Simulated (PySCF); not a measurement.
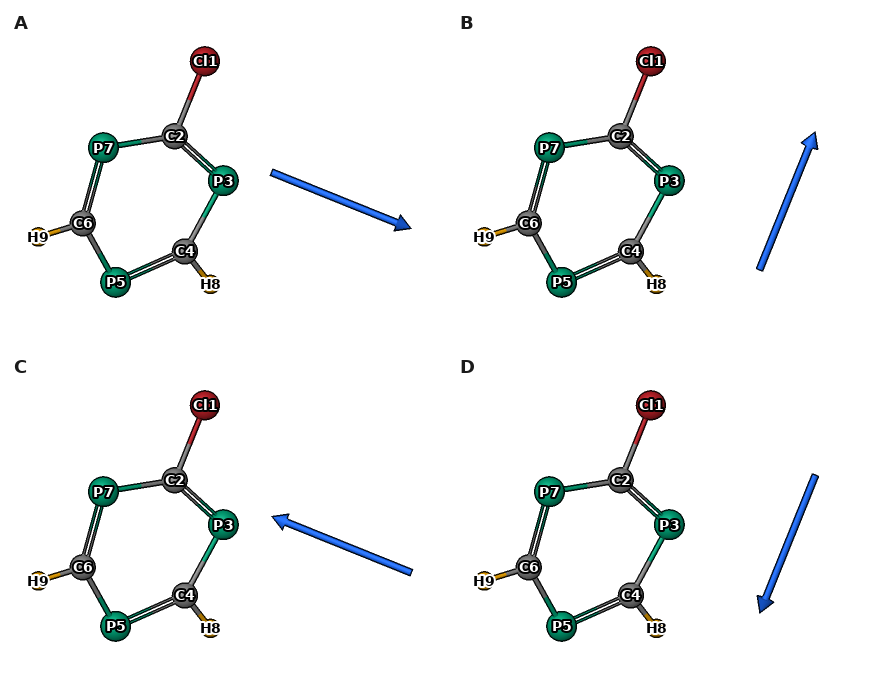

The same molecule four times, each with an arrow. The computed structure is the end point of a GFN2-xTB optimisation. No frequency run is at hand to confirm it as a minimum. Method: B3LYP/pcJ-1, gas phase (PySCF 2.14.0).

**Which arrow points along the dipole moment, from the negative to the positive end?**

D. The dipole moment is 1.45 D; it points from the side of Cl1 to the side of P5 (the outermost atoms at the two ends).

The geometry is semi-empirical. Around P such bond lengths and angles can be off by a tenth of an ångström or more and by several degrees, and values that hang on the shape move with them.

The B3LYP/pcJ-1 indirect spin-spin coupling run behind this (9 atoms in its input) took 71 s of wall time on one thread of Arm Neoverse V1, with a peak memory of 1 GiB. The host was shared, so the time is rough.
